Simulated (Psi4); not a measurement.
C$_{2}$H$_{8}$Si: excited-state calculation

C$_{2}$H$_{8}$Si, SMILES C[SiH2]C, computed with TDA (wB97X)/def2-SVP, RKS (Psi4 1.11).

The geometry comes from this level: PBE0-D4/def2-TZVP.

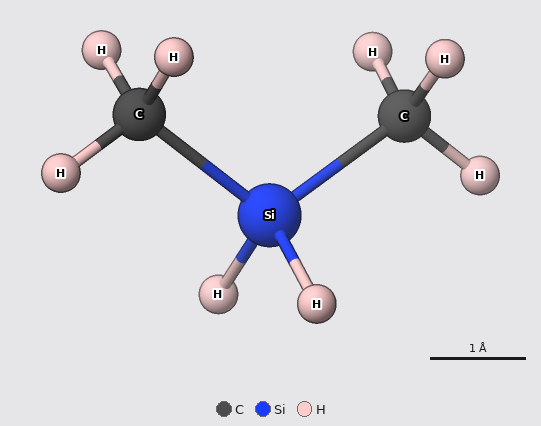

**Figure 1.** The structure as given in the input (ball-and-stick view, seen at a tilt). Bond lengths as drawn: C–H 1.09 Å, C–Si 1.87 Å and H–Si 1.49 Å.

The input (calc.dat):
```python
memory 1600 mb

molecule geom {
  0 1
  C     -1.050200     0.967200    -0.661200
  Si    -0.309200    -0.653200    -0.087600
  C      1.346600    -0.392300     0.745700
  H     -2.015800     0.806900    -1.146100
  H     -0.391700     1.464600    -1.377800
  H     -1.204900     1.644900     0.182100
  H     -0.139900    -1.564200    -1.256100
  H     -1.245100    -1.319300     0.863300
  H      2.058200     0.075200     0.060400
  H      1.772600    -1.342000     1.077400
  H      1.244800     0.255200     1.620300
  symmetry c1
}

set basis def2-SVP
set puream true
set scf_type pk
set dft_radial_points 99
set dft_spherical_points 590
set save_jk true

from psi4.driver.procrouting.response.scf_response import tdscf_excitations
e, wfn = energy('wb97x', return_wfn=True)
states = tdscf_excitations(wfn, states=2, tda=True)
```

Machine: 1 thread of Intel Xeon (Sapphire Rapids), 16 GiB of memory available, shared host.

Command:
```bash
psi4 calc.dat calc.out -n 1
```

Log:
```
Psi4 1.11 release

   => Loading Basis Set <=

    Name: DEF2-SVP
    Role: ORBITAL
    Keyword: BASIS

         ---------------------------------------------------------
                                   SCF
                              RKS Reference
                        1 Threads,   1525 MiB Core
         ---------------------------------------------------------

  ==> Geometry <==

    Molecular point group: c1
    Full point group: C1

    Geometry (in Angstrom), charge = 0, multiplicity = 1:

       Center              X                  Y                   Z               Mass
    ------------   -----------------  -----------------  -----------------  -----------------
         C           -0.966674129046     1.156313111742    -0.637663923824    12.000000000000
         SI          -0.225674129046    -0.464086888258    -0.064063923824    27.976926534650
         C            1.430125870954    -0.203186888258     0.769236076176    12.000000000000
         H           -1.932274129046     0.996013111742    -1.122563923824     1.007825032230
         H           -0.308174129046     1.653713111742    -1.354263923824     1.007825032230
         H           -1.121374129046     1.834013111742     0.205636076176     1.007825032230
         H           -0.056374129046    -1.375086888258    -1.232563923824     1.007825032230
         H           -1.161574129046    -1.130186888258     0.886836076176     1.007825032230
         H            2.141725870954     0.264313111742     0.083936076176     1.007825032230
         H            1.856125870954    -1.152886888258     1.100936076176     1.007825032230
         H            1.328325870954     0.444313111742     1.643836076176     1.007825032230

  Running in c1 symmetry.

  Rotational constants: A =      0.56144  B =      0.19688  C =      0.16283 [cm^-1]
  Rotational constants: A =  16831.47247  B =   5902.31156  C =   4881.57153 [MHz]
  Nuclear repulsion =  114.158504220796615

  Charge       = 0
  Multiplicity = 1
  Electrons    = 34
  Nalpha       = 17
  Nbeta        = 17

  ==> Algorithm <==

  SCF Algorithm Type is PK.
  DIIS enabled.
  MOM disabled.
  Fractional occupation disabled.
  Guess Type is SAD.
  Energy threshold   = 1.00e-06
  Density threshold  = 1.00e-06
  Integral threshold = 1.00e-12

  ==> Primary Basis <==

  Basis Set: DEF2-SVP
    Blend: DEF2-SVP
    Number of shells: 44
    Number of basis functions: 86
    Number of Cartesian functions: 89
    Spherical Harmonics?: true
    Max angular momentum: 2

  ==> DFT Potential <==

   => LibXC <=

    Version 7.1.2

   => Composite Functional: WB97X <=

    wB97X Hyb-GGA Exchange-Correlation Functional

    Deriv               =              1
    GGA                 =           TRUE
    Meta                =          FALSE

    Exchange Hybrid     =           TRUE
    MP2 Hybrid          =          FALSE

   => Exchange-Correlation Functionals <=

    1.0000   wB97X range-separated functional

   => Exact (HF) Exchange <=

    0.8423            HF,LR [omega = 0.3000]
    0.1577               HF

   => LibXC Density Thresholds  <==

    XC_HYB_GGA_XC_WB97X:  1.00E-14

   => Molecular Quadrature <=

    Radial Scheme          =       TREUTLER
    Pruning Scheme         =           NONE
    Nuclear Scheme         =       TREUTLER

    Blocking Scheme        =         OCTREE
    BS radius alpha        =              1
    Pruning alpha          =              1
    Radial Points          =             99
    Spherical Points       =            590
    Total Points           =         607572
    Total Blocks           =           4285
    Max Points             =            256
    Max Functions          =             86
    Weights Tolerance      =       1.00E-15

  ==> Integral Setup <==

  Using in-core PK algorithm.
   Calculation information:
      Number of atoms:                  11
      Number of AO shells:              44
      Number of primitives:             82
      Number of atomic orbitals:        89
      Number of basis functions:        86

      Integral cutoff                 1.00e-12
      Number of threads:                 1

  Performing in-core PK
  Using 20998233 doubles for integral storage.
  We computed 473562 shell quartets total.
  Whereas there are 490545 unique shell quartets.

  Computing range-separated integrals for PK
  We computed 473562 wK shell quartets total.
  Whereas there are 490545 wK unique shell quartets.

  ==> DiskJK: Disk-Based J/K Matrices <==

    J tasked:                  Yes
    K tasked:                  Yes
    wK tasked:                 Yes
    Omega:               3.000E-01
    Memory [MiB]:              417
    Schwarz Cutoff:          1E-12

  Cached 50.0% of DFT collocation blocks in 0.607 [GiB].

  Minimum eigenvalue in the overlap matrix is 5.7677089208E-03.
  Reciprocal condition number of the overlap matrix is 1.0251136920E-03.
    Using symmetric orthogonalization.

  ==> Pre-Iterations <==

  SCF Guess: Superposition of Atomic Densities via on-the-fly atomic UHF (no occupation information).

   -------------------------
    Irrep   Nso     Nmo
   -------------------------
     A         86      86
   -------------------------
    Total      86      86
   -------------------------

  ==> Iterations <==

                        Total Energy        Delta E     RMS |[F,P]|

   @RKS iter SAD:  -369.66421228222941   -3.69664e+02   0.00000e+00
   @RKS iter   1:  -370.17962330927912   -5.15411e-01   6.58915e-03 ADIIS/DIIS
   @RKS iter   2:  -370.27460535928549   -9.49821e-02   4.53084e-03 ADIIS/DIIS
   @RKS iter   3:  -370.35436681043905   -7.97615e-02   2.53129e-04 ADIIS/DIIS
   @RKS iter   4:  -370.35492541494625   -5.58605e-04   5.61817e-05 DIIS
   @RKS iter   5:  -370.35495038408965   -2.49691e-05   1.19131e-05 DIIS
   @RKS iter   6:  -370.35495153514103   -1.15105e-06   2.43747e-06 DIIS
   @RKS iter   7:  -370.35495159325990   -5.81189e-08   5.92028e-07 DIIS
  Energy and wave function converged.

  ==> Post-Iterations <==

   Electrons on quadrature grid:
      Ntotal   =   34.0000021726 ; deviation = 2.173e-06

    Orbital Energies [Eh]
    ---------------------

    Doubly Occupied:

       1A    -66.096170     2A    -10.253532     3A    -10.253496
       4A     -5.366435     5A     -3.725907     6A     -3.725598
       7A     -3.725224     8A     -0.833311     9A     -0.803836
      10A     -0.613765    11A     -0.526988    12A     -0.522497
      13A     -0.501973    14A     -0.501405    15A     -0.418125
      16A     -0.416565    17A     -0.413212

    Virtual:

      18A      0.134240    19A      0.143177    20A      0.177595
      21A      0.189959    22A      0.204374    23A      0.212121
      24A      0.232852    25A      0.239345    26A      0.240633
      27A      0.244083    28A      0.379525    29A      0.419327
      30A      0.431198    31A      0.467250    32A      0.479530
      33A      0.505077    34A      0.632470    35A      0.656264
      36A      0.658085    37A      0.666613    38A      0.678485
      39A      0.703611    40A      0.722561    41A      0.733465
      42A      0.771972    43A      0.778326    44A      0.793784
      45A      0.796261    46A      0.808181    47A      0.814762
      48A      0.967262    49A      0.995351    50A      1.033846
      51A      1.037189    52A      1.037987    53A      1.304800
      54A      1.310182    55A      1.369189    56A      1.411355
      57A      1.644790    58A      1.650967    59A      1.652313
      60A      1.688785    61A      1.768406    62A      1.828485
      63A      1.836625    64A      1.865825    65A      1.886989
      66A      1.914112    67A      1.937376    68A      2.026460
      69A      2.048272    70A      2.057652    71A      2.126338
      72A      2.127368    73A      2.178285    74A      2.309006
      75A      2.375553    76A      2.384395    77A      2.536093
      78A      2.557465    79A      2.565853    80A      2.589182
      81A      2.810851    82A      2.818369    83A      3.035958
      84A      3.037046    85A      3.039851    86A      3.062315

    Final Occupation by Irrep:
              A
    DOCC [    17 ]
    NA   [    17 ]
    NB   [    17 ]

  @RKS Final Energy:  -370.35495159325990

   => Energetics <=

    Nuclear Repulsion Energy =            114.1585042207966154
    One-Electron Energy =                -734.9498793628093836
    Two-Electron Energy =                 275.3781899793909247
    DFT Exchange-Correlation Energy =     -24.9417664306380900
    Empirical Dispersion Energy =           0.0000000000000000
    VV10 Nonlocal Energy =                  0.0000000000000000
    Total Energy =                       -370.3549515932598979

Computation Completed

Properties will be evaluated at   0.000000,   0.000000,   0.000000 [a0]

Properties computed using the SCF density matrix

 Multipole Moments:

 ------------------------------------------------------------------------------------
     Multipole            Electronic (a.u.)      Nuclear  (a.u.)        Total (a.u.)
 ------------------------------------------------------------------------------------

 L = 1.  Multiply by 2.5417464519 to convert [e a0] to [Debye]
 Dipole X            :         -0.5614436            0.6948138            0.1333701
 Dipole Y            :         -1.1534332            1.4281526            0.2747194
 Dipole Z            :         -0.1593168            0.1971487            0.0378319
 Magnitude           :                                                    0.3077167

 ------------------------------------------------------------------------------------

	total time  =         15 seconds =       0.25 minutes

******************************************************************************************
**********                               WARNING                                **********
**********       The names of excited state variables changed between 1.5       **********
**********     and 1.6. For a quick solution, remove the symmetry specifier     **********
**********   from the variable name. For full details, see 'Notes on Psivars'   **********
**********                        in the documentation.                         **********
******************************************************************************************

         ---------------------------------------------------------
                         TDSCF excitation energies
         ---------------------------------------------------------

  ==> Options <==

     Residual threshold  : 1.0000e-04
     Initial guess       : denominators
     Reference           : RHF
     Solver type         : TDA (Davidson)

  ==> Requested Excitations <==

      2 singlet states with A symmetry

  ==> Seeking the lowest 2 singlet states with A symmetry

                         Generalized Davidson Solver

  ==> Options <==

    Max number of iterations        = 60
    Eigenvector tolerance           = 1.0000e-04
    Max number of expansion vectors = 400

  => Iterations <=
                           Max[D[value]]     Max[|R|]   # vectors
  DavidsonSolver iter   1:   3.64406e-01  5.84412e-02      8
  DavidsonSolver iter   2:   1.07403e-02  2.51644e-02     10
  DavidsonSolver iter   3:   1.13129e-03  1.20802e-02     12
  DavidsonSolver iter   4:   5.01308e-04  9.56624e-03     14
  DavidsonSolver iter   5:   1.83493e-04  4.59633e-03     16
  DavidsonSolver iter   6:   4.69206e-05  2.09221e-03     18
  DavidsonSolver iter   7:   6.85771e-06  8.34473e-04     20
  DavidsonSolver iter   8:   7.24417e-07  2.97170e-04     21
  DavidsonSolver iter   9:   8.37119e-08  1.46966e-04     22
  DavidsonSolver iter  10:   1.33988e-08  9.24288e-05     23      Converged

******************************************************************************************
**********                               WARNING                                **********
**********  Length-gauge rotatory strengths are **NOT** gauge-origin invariant  **********
******************************************************************************************

                                    Excitation Energy         Total Energy        Oscillator Strength             Rotatory Strength
     #   Sym: GS->ES (Trans)        au              eV              au          au (length)    au (velocity)    au (length)    au (velocity)
    ---- -------------------- --------------- --------------- --------------- --------------- --------------- --------------- ---------------
     1        A->A (1 A)       0.34920         9.50231        -370.00575       0.0663          0.0723          0.0001          0.0001
     2        A->A (1 A)       0.35305         9.60689        -370.00190       0.0000          0.0000         -0.0001         -0.0001

Contributing excitations
Only contributions with abs(coeff) > 1.00e-01 will be printed:

Excited State    1 (1 A):   0.34920 au   130.48 nm f = 0.0663
  Sums of squares: Xssq =  1.000000e+00
     16a  ->  19a    -0.212198 ( 4.503%)
     16a  ->  24a     0.148379 ( 2.202%)
     17a  ->  18a     0.938858 (88.145%)
     17a  ->  21a    -0.161727 ( 2.616%)

Excited State    2 (1 A):   0.35305 au   129.06 nm f = 0.0000
  Sums of squares: Xssq =  1.000000e+00
     15a  ->  19a    -0.948310 (89.929%)
     15a  ->  24a     0.210284 ( 4.422%)
     15a  ->  27a     0.113645 ( 1.292%)
     17a  ->  20a     0.162984 ( 2.656%)

******************************************************************************************
**********                               WARNING                                **********
**********       The names of excited state variables changed between 1.5       **********
**********     and 1.6. For a quick solution, remove the symmetry specifier     **********
**********   from the variable name. For full details, see 'Notes on Psivars'   **********
**********                        in the documentation.                         **********
******************************************************************************************

    Psi4 run time: 0:00:45.22
```

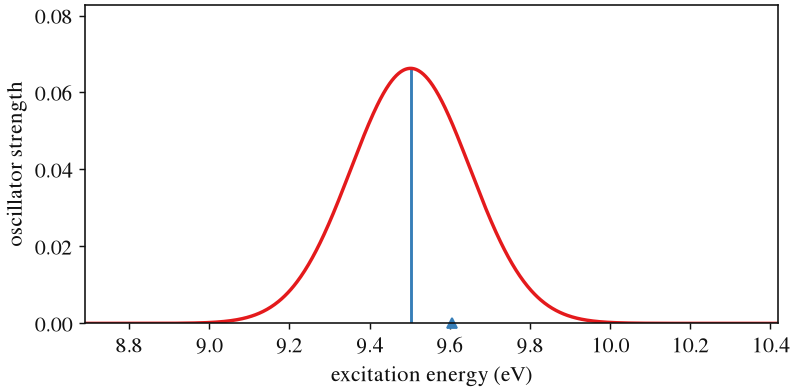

**Figure 2.** Computed excitations as sticks (degenerate states added up, dark ones marked on the axis), with a Gaussian envelope of 0.35 eV full width at half maximum, scaled to the tallest. Of the 2 states the lowest lies at 9.50 eV (f = 0.066); the strongest line is at 9.50 eV, or 130 nm (f = 0.066).

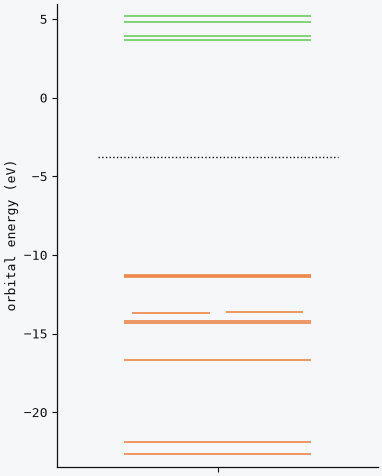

**Figure 3.** Orbital energies near the frontier; the dotted line parts filled from empty levels, and levels within 0.02 eV of each other stand side by side. Highest filled −11.24 eV, lowest empty 3.65 eV, 14.89 eV apart.

Results in brief:

| quantity | value |
| --- | --- |
| outcome | converged |
| total energy | −370.354952 hartree |
| basis functions | 86 |
| HOMO | −11.24 eV |
| LUMO | 3.65 eV |
| dipole moment | 0.78 D |
| lowest excitation | 9.50 eV |
| wall time | 47 s |
| peak memory | 1 GiB |
